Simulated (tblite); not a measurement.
**C5H5F3O: geometry relaxation**

The run: geometry relaxation of C5H5F3O, SMILES O=C=CC[C@@H](F)C(F)F. Method and program: GFN2-xTB geometry optimisation, gas phase (tblite 0.8.0).

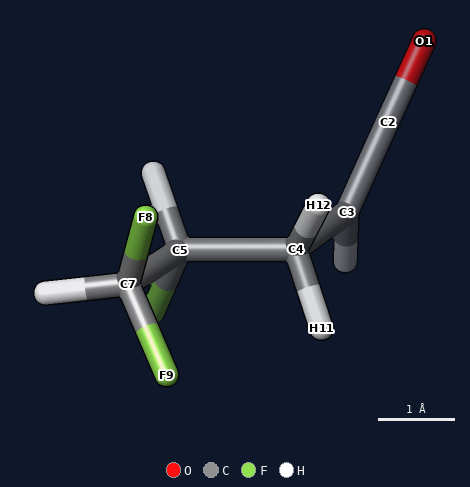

Figure 1. The starting structure (stick view, seen at a tilt; atoms are numbered from 1 in the order of the input). Bond lengths as drawn: C–C 1.30 to 1.53 Å, C–F 1.35 to 1.36 Å, C–H 1.08 to 1.10 Å and C–O 1.17 Å.

## Key numbers

- outcome: converged
- total energy: −856.6242 eV
- hardware: 1 CPU thread, shared host
- wall time: 0.61 s
- peak memory: 0.18 GiB

## Input file
```
{"job": {"kind": "relax", "xc": "GFN2-xTB", "basis": "xTB"}, "charge": 0, "multiplicity": 1}
O      3.111400     1.204900    -1.771100
C      2.483400     0.768600    -0.883000
C      1.806000     0.265700     0.111900
C      0.333200     0.530000     0.324800
C     -0.514500    -0.685100    -0.062300
F     -0.159300    -1.748100     0.705000
C     -1.996800    -0.407700     0.105600
F     -2.392400     0.560100    -0.750800
F     -2.243700     0.054900     1.359400
H      2.289300    -0.420900     0.788600
H      0.190900     0.731600     1.398600
H      0.009600     1.410100    -0.218600
H     -0.321500    -0.955300    -1.102300
H     -2.596400    -1.309300    -0.052900
```

The first line tells a small driver script what to run in tblite; the rest is the geometry in Å.

Launched with:
```bash
OMP_NUM_THREADS=1 python <driver script> task.json out
```

## The program's output
```
step      E/eV     max force
  0    -856.56671    0.985
  1    -856.59340    1.017
  2    -856.59291    1.687
  3    -856.60566    0.141
  4    -856.60728    0.089
  5    -856.60859    0.114
  6    -856.60928    0.064
  7    -856.60988    0.054
  8    -856.61041    0.055
  9    -856.61093    0.068
 10    -856.61132    0.046
 11    -856.61162    0.045
 12    -856.61190    0.050
 13    -856.61228    0.052
 14    -856.61271    0.057
 15    -856.61308    0.046
 16    -856.61337    0.050
 17    -856.61370    0.046
 18    -856.61416    0.062
 19    -856.61481    0.072
 20    -856.61556    0.074
 21    -856.61638    0.099
 22    -856.61725    0.098
 23    -856.61807    0.068
 24    -856.61884    0.066
 25    -856.61947    0.058
 26    -856.61990    0.050
 27    -856.62024    0.050
 28    -856.62066    0.053
 29    -856.62106    0.060
 30    -856.62134    0.044
 31    -856.62148    0.035
 32    -856.62157    0.028
 33    -856.62167    0.022
 34    -856.62180    0.028
 35    -856.62185    0.019
 36    -856.62189    0.016
 37    -856.62191    0.014
 38    -856.62194    0.015
 39    -856.62198    0.016
 40    -856.62202    0.019
 41    -856.62208    0.020
 42    -856.62214    0.018
 43    -856.62218    0.015
 44    -856.62221    0.016
 45    -856.62224    0.017
 46    -856.62230    0.022
 47    -856.62241    0.030
 48    -856.62256    0.030
 49    -856.62267    0.028
 50    -856.62274    0.024
 51    -856.62281    0.022
 52    -856.62291    0.034
 53    -856.62307    0.039
 54    -856.62323    0.031
 55    -856.62334    0.029
 56    -856.62343    0.027
 57    -856.62351    0.023
 58    -856.62362    0.025
 59    -856.62372    0.019
 60    -856.62378    0.017
 61    -856.62380    0.016
 62    -856.62382    0.011
 63    -856.62385    0.011
 64    -856.62388    0.015
 65    -856.62390    0.014
 66    -856.62394    0.018
 67    -856.62398    0.022
 68    -856.62403    0.020
 69    -856.62407    0.015
 70    -856.62409    0.012
 71    -856.62411    0.011
 72    -856.62414    0.010
 73    -856.62415    0.007
```

## Trajectory as extended XYZ (Å, eV, eV/Å), 15 of the 74 frames kept, from step=0 to step=73
```
14
Properties=species:S:1:pos:R:3:forces:R:3 step=0 energy=-856.56671
O     3.1114    1.2049   -1.7711   -0.5410  -0.2900   0.7700
C     2.4834    0.7686   -0.8830    0.2170  -0.0830  -0.1840
C     1.8060    0.2657    0.1119    0.1990   0.3310  -0.6850
C     0.3332    0.5300    0.3248    0.3660   0.1010   0.7270
C    -0.5145   -0.6851   -0.0623    0.5210   0.6250  -0.3620
F    -0.1593   -1.7481    0.7050   -0.0500  -0.4440   0.2380
C    -1.9968   -0.4077    0.1056   -0.1700   0.1410   0.4490
F    -2.3924    0.5601   -0.7508    0.0050  -0.1280   0.0310
F    -2.2437    0.0549    1.3594   -0.1210  -0.0230  -0.2180
H     2.2893   -0.4209    0.7886   -0.0060   0.0550  -0.0650
H     0.1909    0.7316    1.3986   -0.1010  -0.1020  -0.2120
H     0.0096    1.4101   -0.2186   -0.0850   0.0200  -0.2350
H    -0.3215   -0.9553   -1.1023   -0.0030  -0.1360  -0.2350
H    -2.5964   -1.3093   -0.0529   -0.2300  -0.0660  -0.0170
14
Properties=species:S:1:pos:R:3:forces:R:3 step=5 energy=-856.60859
O     3.1049    1.2048   -1.7598    0.0700   0.0520  -0.0740
C     2.4867    0.7588   -0.8841   -0.0350  -0.0420   0.0340
C     1.8089    0.2714    0.1033    0.0270   0.0430   0.0280
C     0.3488    0.5403    0.3407   -0.0290  -0.0350   0.0390
C    -0.4949   -0.6705   -0.0680   -0.0290   0.0230  -0.0130
F    -0.1666   -1.7587    0.7046   -0.0030  -0.0440  -0.0270
C    -1.9945   -0.4076    0.1170   -0.0300   0.0160   0.0310
F    -2.3947    0.5519   -0.7487   -0.0090  -0.0370  -0.0090
F    -2.2558    0.0587    1.3568   -0.0370   0.0120  -0.0330
H     2.2894   -0.4153    0.7796    0.0410  -0.0250  -0.0150
H     0.1841    0.7284    1.4035   -0.0170   0.0040   0.0130
H     0.0085    1.4054   -0.2282    0.0140  -0.0140  -0.0300
H    -0.3193   -0.9600   -1.1129    0.0270   0.0280   0.0160
H    -2.6060   -1.3080   -0.0510    0.0090   0.0200   0.0400
14
Properties=species:S:1:pos:R:3:forces:R:3 step=10 energy=-856.61132
O     3.1105    1.2086   -1.7599   -0.0220  -0.0250   0.0320
C     2.4873    0.7567   -0.8887   -0.0010   0.0290   0.0220
C     1.8150    0.2807    0.1099   -0.0120  -0.0290  -0.0260
C     0.3499    0.5374    0.3470    0.0230   0.0060  -0.0040
C    -0.4972   -0.6698   -0.0655    0.0240  -0.0160   0.0100
F    -0.1703   -1.7694    0.6939   -0.0150   0.0060  -0.0110
C    -1.9986   -0.4059    0.1205    0.0220  -0.0140  -0.0190
F    -2.3998    0.5438   -0.7550   -0.0080  -0.0180  -0.0110
F    -2.2680    0.0676    1.3544    0.0060   0.0410  -0.0020
H     2.3002   -0.4190    0.7716    0.0090   0.0130  -0.0150
H     0.1781    0.7300    1.4081    0.0130   0.0110   0.0000
H     0.0130    1.3973   -0.2330   -0.0030  -0.0030   0.0210
H    -0.3137   -0.9503   -1.1110   -0.0310   0.0240  -0.0080
H    -2.6070   -1.3082   -0.0393   -0.0060  -0.0250   0.0110
14
Properties=species:S:1:pos:R:3:forces:R:3 step=16 energy=-856.61337
O     3.1128    1.2083   -1.7550   -0.0040   0.0260   0.0120
C     2.4867    0.7660   -0.8817    0.0100  -0.0230  -0.0260
C     1.8140    0.2737    0.1080    0.0100   0.0070   0.0050
C     0.3518    0.5335    0.3543    0.0100   0.0050  -0.0080
C    -0.4987   -0.6695   -0.0632   -0.0100   0.0080  -0.0050
F    -0.1764   -1.7800    0.6807    0.0190   0.0090  -0.0110
C    -1.9993   -0.4080    0.1220   -0.0220   0.0200   0.0010
F    -2.4065    0.5230   -0.7703   -0.0100  -0.0070  -0.0480
F    -2.2715    0.0936    1.3443    0.0120   0.0110   0.0210
H     2.3156   -0.4209    0.7624   -0.0320  -0.0050   0.0180
H     0.1824    0.7354    1.4140    0.0130  -0.0330   0.0020
H     0.0154    1.3921   -0.2279   -0.0030   0.0110   0.0150
H    -0.3226   -0.9314   -1.1149    0.0010  -0.0190   0.0000
H    -2.6044   -1.3162   -0.0198    0.0060  -0.0100   0.0240
14
Properties=species:S:1:pos:R:3:forces:R:3 step=21 energy=-856.61638
O     3.1153    1.2268   -1.7441    0.0020  -0.0080  -0.0150
C     2.4903    0.7640   -0.8808   -0.0150   0.0210   0.0210
C     1.8165    0.2649    0.1047    0.0030   0.0250   0.0160
C     0.3561    0.5302    0.3606   -0.0040  -0.0160  -0.0190
C    -0.5042   -0.6633   -0.0671    0.0270  -0.0120  -0.0130
F    -0.1754   -1.7854    0.6558    0.0020  -0.0010   0.0300
C    -2.0048   -0.4038    0.1244    0.0420  -0.0320  -0.0120
F    -2.4233    0.4784   -0.8135   -0.0270  -0.0150   0.0870
F    -2.2684    0.1438    1.3301   -0.0160   0.0310  -0.0930
H     2.3159   -0.4281    0.7626   -0.0240  -0.0200  -0.0080
H     0.1999    0.7196    1.4256   -0.0140  -0.0400  -0.0400
H     0.0167    1.3963   -0.2089    0.0190   0.0190   0.0220
H    -0.3389   -0.9162   -1.1231    0.0190   0.0150  -0.0040
H    -2.5964   -1.3276    0.0267   -0.0130   0.0330   0.0300
14
Properties=species:S:1:pos:R:3:forces:R:3 step=26 energy=-856.61990
O     3.1180    1.2483   -1.7316   -0.0160  -0.0210   0.0070
C     2.4942    0.7713   -0.8748    0.0060   0.0210   0.0180
C     1.8216    0.2601    0.1055   -0.0080  -0.0050  -0.0080
C     0.3617    0.5226    0.3659    0.0070   0.0100   0.0100
C    -0.5055   -0.6599   -0.0763   -0.0030   0.0060  -0.0060
F    -0.1735   -1.7945    0.6277    0.0020   0.0280  -0.0080
C    -2.0057   -0.4043    0.1258   -0.0180   0.0200  -0.0100
F    -2.4558    0.4114   -0.8549   -0.0060  -0.0050  -0.0270
F    -2.2682    0.2264    1.2890    0.0390   0.0020   0.0310
H     2.3128   -0.4456    0.7562    0.0040  -0.0080  -0.0350
H     0.2153    0.6862    1.4351   -0.0450  -0.0110   0.0130
H     0.0249    1.4060   -0.1777    0.0010  -0.0080   0.0030
H    -0.3515   -0.8909   -1.1388    0.0360  -0.0290   0.0040
H    -2.5890   -1.3374    0.1020    0.0020   0.0000   0.0070
14
Properties=species:S:1:pos:R:3:forces:R:3 step=31 energy=-856.62148
O     3.1167    1.2531   -1.7271    0.0080   0.0150   0.0150
C     2.4953    0.7802   -0.8667   -0.0210  -0.0170  -0.0220
C     1.8203    0.2577    0.1056   -0.0030   0.0030   0.0090
C     0.3619    0.5209    0.3706   -0.0110   0.0030   0.0020
C    -0.5058   -0.6561   -0.0841    0.0060  -0.0090   0.0020
F    -0.1719   -1.7910    0.6181   -0.0100  -0.0150   0.0160
C    -2.0064   -0.4010    0.1241    0.0030   0.0040  -0.0030
F    -2.4733    0.3816   -0.8757    0.0060  -0.0080   0.0120
F    -2.2553    0.2620    1.2742    0.0200  -0.0090  -0.0270
H     2.3118   -0.4588    0.7432    0.0050  -0.0150  -0.0060
H     0.2072    0.6668    1.4415    0.0000   0.0150   0.0020
H     0.0287    1.4110   -0.1629   -0.0120   0.0110   0.0020
H    -0.3445   -0.8892   -1.1450   -0.0030   0.0060  -0.0010
H    -2.5853   -1.3378    0.1371    0.0120   0.0160   0.0000
14
Properties=species:S:1:pos:R:3:forces:R:3 step=36 energy=-856.62189
O     3.1174    1.2582   -1.7219   -0.0040   0.0050   0.0000
C     2.4915    0.7791   -0.8681    0.0040   0.0030   0.0060
C     1.8193    0.2576    0.1068   -0.0030   0.0020  -0.0040
C     0.3609    0.5207    0.3729    0.0010  -0.0050   0.0000
C    -0.5051   -0.6566   -0.0855    0.0010   0.0030   0.0030
F    -0.1741   -1.7927    0.6171   -0.0020   0.0040  -0.0040
C    -2.0048   -0.4003    0.1226    0.0040  -0.0020   0.0020
F    -2.4774    0.3712   -0.8824    0.0090   0.0010   0.0000
F    -2.2478    0.2738    1.2667   -0.0040   0.0070   0.0000
H     2.3121   -0.4657    0.7366   -0.0130  -0.0040  -0.0090
H     0.2056    0.6649    1.4441    0.0070   0.0050  -0.0040
H     0.0271    1.4133   -0.1574   -0.0030  -0.0130   0.0030
H    -0.3431   -0.8871   -1.1469    0.0060  -0.0040   0.0090
H    -2.5823   -1.3369    0.1482   -0.0020  -0.0020  -0.0020
14
Properties=species:S:1:pos:R:3:forces:R:3 step=42 energy=-856.62214
O     3.1161    1.2654   -1.7194    0.0000   0.0050   0.0050
C     2.4909    0.7823   -0.8673   -0.0020   0.0060  -0.0040
C     1.8175    0.2572    0.1046    0.0070  -0.0080  -0.0030
C     0.3605    0.5198    0.3745    0.0050   0.0090   0.0000
C    -0.5038   -0.6578   -0.0826   -0.0030  -0.0100   0.0040
F    -0.1755   -1.7949    0.6190    0.0070  -0.0020   0.0170
C    -2.0027   -0.3995    0.1227   -0.0170   0.0050  -0.0030
F    -2.4726    0.3683   -0.8868    0.0040  -0.0040  -0.0010
F    -2.2467    0.2817    1.2626   -0.0030  -0.0060  -0.0030
H     2.3040   -0.4757    0.7275    0.0100  -0.0070  -0.0040
H     0.2092    0.6676    1.4456   -0.0040  -0.0080   0.0060
H     0.0221    1.4096   -0.1563    0.0040   0.0130  -0.0080
H    -0.3386   -0.8888   -1.1430   -0.0040  -0.0010  -0.0070
H    -2.5811   -1.3357    0.1516   -0.0030   0.0070   0.0010
14
Properties=species:S:1:pos:R:3:forces:R:3 step=47 energy=-856.62241
O     3.1148    1.2777   -1.7145    0.0030   0.0140  -0.0010
C     2.4896    0.7881   -0.8662    0.0030  -0.0060   0.0040
C     1.8169    0.2538    0.1012   -0.0090   0.0040   0.0010
C     0.3608    0.5201    0.3752   -0.0090  -0.0220  -0.0020
C    -0.5032   -0.6604   -0.0793    0.0010   0.0210  -0.0020
F    -0.1740   -1.7935    0.6291   -0.0120   0.0150  -0.0080
C    -2.0031   -0.3987    0.1217    0.0270  -0.0110   0.0050
F    -2.4679    0.3629   -0.8941   -0.0070   0.0060  -0.0080
F    -2.2467    0.2904    1.2567   -0.0090   0.0070   0.0040
H     2.3004   -0.4902    0.7135    0.0040   0.0050  -0.0070
H     0.2097    0.6644    1.4475    0.0090   0.0080  -0.0150
H     0.0215    1.4107   -0.1556    0.0150  -0.0180   0.0140
H    -0.3353   -0.8935   -1.1395   -0.0100  -0.0130   0.0210
H    -2.5841   -1.3323    0.1573   -0.0070  -0.0100  -0.0070
14
Properties=species:S:1:pos:R:3:forces:R:3 step=52 energy=-856.62291
O     3.1129    1.3054   -1.7042    0.0010   0.0020   0.0040
C     2.4889    0.7978   -0.8656    0.0030   0.0120   0.0000
C     1.8159    0.2470    0.0923    0.0140  -0.0040  -0.0050
C     0.3626    0.5163    0.3758    0.0130   0.0130  -0.0010
C    -0.5038   -0.6635   -0.0687   -0.0050  -0.0190   0.0010
F    -0.1768   -1.7906    0.6487   -0.0150  -0.0150   0.0150
C    -2.0029   -0.3979    0.1217   -0.0290   0.0160  -0.0070
F    -2.4542    0.3599   -0.9046   -0.0140  -0.0030   0.0130
F    -2.2560    0.2999    1.2496    0.0050  -0.0050  -0.0090
H     2.2967   -0.5128    0.6869    0.0060   0.0020   0.0020
H     0.2190    0.6686    1.4474    0.0010  -0.0070   0.0100
H     0.0235    1.4050   -0.1561   -0.0020   0.0130  -0.0090
H    -0.3360   -0.9071   -1.1257    0.0050  -0.0130  -0.0140
H    -2.5906   -1.3284    0.1557    0.0180   0.0080   0.0000
14
Properties=species:S:1:pos:R:3:forces:R:3 step=57 energy=-856.62351
O     3.1120    1.3453   -1.6877    0.0050   0.0090  -0.0010
C     2.4898    0.8155   -0.8617    0.0080  -0.0030   0.0040
C     1.8181    0.2374    0.0808   -0.0090   0.0020  -0.0010
C     0.3676    0.5111    0.3768   -0.0100  -0.0130  -0.0050
C    -0.5058   -0.6684   -0.0613    0.0000   0.0130  -0.0020
F    -0.1898   -1.7888    0.6731   -0.0210   0.0090   0.0010
C    -2.0057   -0.3928    0.1184    0.0200  -0.0090   0.0010
F    -2.4567    0.3422   -0.9232    0.0000   0.0060  -0.0090
F    -2.2600    0.3290    1.2302    0.0040   0.0000   0.0090
H     2.2954   -0.5434    0.6506    0.0030   0.0080   0.0040
H     0.2296    0.6610    1.4504    0.0120  -0.0090  -0.0120
H     0.0298    1.4041   -0.1499   -0.0090  -0.0190  -0.0050
H    -0.3344   -0.9293   -1.1144    0.0060   0.0110   0.0110
H    -2.5907   -1.3233    0.1709   -0.0100  -0.0050   0.0070
14
Properties=species:S:1:pos:R:3:forces:R:3 step=63 energy=-856.62385
O     3.1132    1.3666   -1.6797    0.0000  -0.0010   0.0080
C     2.4921    0.8247   -0.8605    0.0030   0.0020  -0.0020
C     1.8188    0.2324    0.0721    0.0030  -0.0010  -0.0020
C     0.3696    0.5065    0.3745    0.0010   0.0000  -0.0020
C    -0.5076   -0.6715   -0.0552   -0.0020  -0.0100   0.0010
F    -0.2032   -1.7871    0.6909    0.0060  -0.0070   0.0010
C    -2.0067   -0.3907    0.1169   -0.0090   0.0040   0.0020
F    -2.4521    0.3440   -0.9278    0.0040   0.0000   0.0080
F    -2.2632    0.3323    1.2278    0.0070   0.0020  -0.0070
H     2.2963   -0.5530    0.6357    0.0000   0.0110  -0.0030
H     0.2396    0.6599    1.4482   -0.0040  -0.0020   0.0010
H     0.0284    1.3966   -0.1542   -0.0040   0.0000  -0.0020
H    -0.3317   -0.9409   -1.1048    0.0010  -0.0040  -0.0050
H    -2.5940   -1.3203    0.1690   -0.0060   0.0070   0.0020
14
Properties=species:S:1:pos:R:3:forces:R:3 step=68 energy=-856.62403
O     3.1172    1.3837   -1.6701    0.0040   0.0020  -0.0080
C     2.4931    0.8330   -0.8594   -0.0010   0.0020   0.0100
C     1.8179    0.2297    0.0645   -0.0040   0.0110   0.0050
C     0.3695    0.5012    0.3726   -0.0040   0.0010  -0.0020
C    -0.5089   -0.6779   -0.0527    0.0000   0.0050  -0.0010
F    -0.2081   -1.7893    0.7012   -0.0030  -0.0050  -0.0090
C    -2.0075   -0.3889    0.1167    0.0090  -0.0020  -0.0010
F    -2.4493    0.3420   -0.9319    0.0070   0.0020  -0.0070
F    -2.2585    0.3438    1.2223    0.0000  -0.0010   0.0050
H     2.2973   -0.5570    0.6238    0.0060  -0.0070   0.0020
H     0.2425    0.6549    1.4468    0.0010  -0.0020  -0.0050
H     0.0249    1.3906   -0.1550   -0.0020   0.0020  -0.0030
H    -0.3292   -0.9523   -1.1007   -0.0160  -0.0100   0.0070
H    -2.6015   -1.3138    0.1749    0.0020   0.0020   0.0050
14
Properties=species:S:1:pos:R:3:forces:R:3 step=73 energy=-856.62415
O     3.1201    1.3900   -1.6661   -0.0040  -0.0010   0.0050
C     2.4944    0.8380   -0.8574    0.0020   0.0010  -0.0040
C     1.8181    0.2304    0.0630    0.0050  -0.0010   0.0010
C     0.3693    0.4986    0.3713    0.0020  -0.0030  -0.0010
C    -0.5099   -0.6807   -0.0522    0.0010  -0.0040  -0.0010
F    -0.2101   -1.7930    0.7006   -0.0010   0.0030   0.0040
C    -2.0074   -0.3878    0.1175    0.0000   0.0020   0.0020
F    -2.4466    0.3392   -0.9350    0.0010   0.0010   0.0010
F    -2.2565    0.3507    1.2198    0.0010   0.0020   0.0010
H     2.2999   -0.5568    0.6204   -0.0050   0.0020  -0.0020
H     0.2440    0.6516    1.4457   -0.0060   0.0010   0.0000
H     0.0227    1.3880   -0.1556    0.0010  -0.0040   0.0000
H    -0.3343   -0.9582   -1.0998   -0.0020   0.0030  -0.0060
H    -2.6045   -1.3103    0.1808    0.0040  -0.0010   0.0000
```

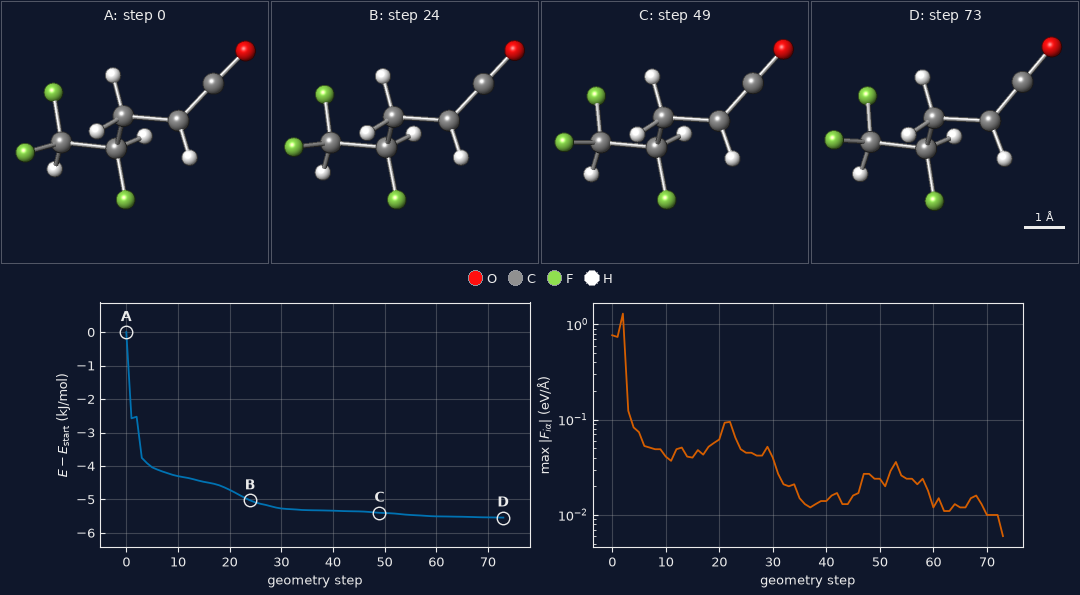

Figure 2. Frames of the relaxation (ball-and-stick view, seen at a tilt) above the curves, on which the letters mark them (steps are counted from 0).

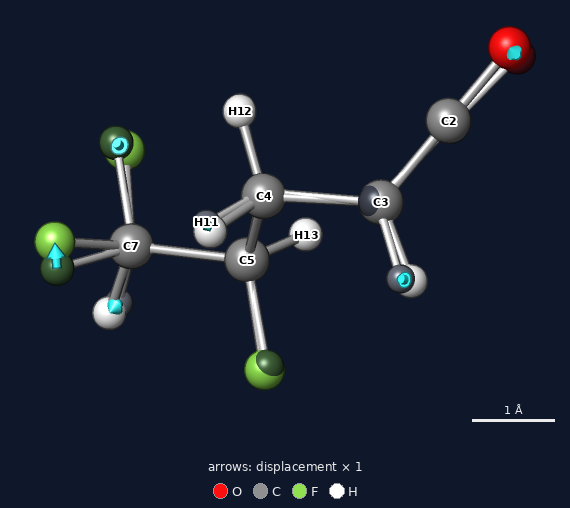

Figure 3. Start (faint) and end (solid) with the displacements as teal arrows, at true length (ball-and-stick view, seen at a tilt). The two geometries are laid on each other by the best rigid fit. The energy falls by 5.54 kJ/mol in 73 geometry steps. Largest force component: 0.77 eV/Å at the start, 0.006 eV/Å at the end. The atom that moves furthest after the best rigid fit is F9 (0.33 Å). Largest moves by element: F 0.33 Å, H 0.23 Å, O 0.21 Å, C 0.07 Å. Among the contacts that change: C5–C7 1.517 → 1.535 Å, C5–F6 1.358 → 1.376 Å, C2–C3 1.304 → 1.294 Å, O1–C2 1.172 → 1.162 Å. Among the angles that change: C3–C4–H11 107.2° → 109.7°, C5–C4–H12 110.6° → 108.2°, C5–C7–F9 110.0° → 112.0°. (Atoms are counted from 1 in the order of the input.)

Hardware used: one thread of Arm Neoverse N1. The machine was shared with other jobs.
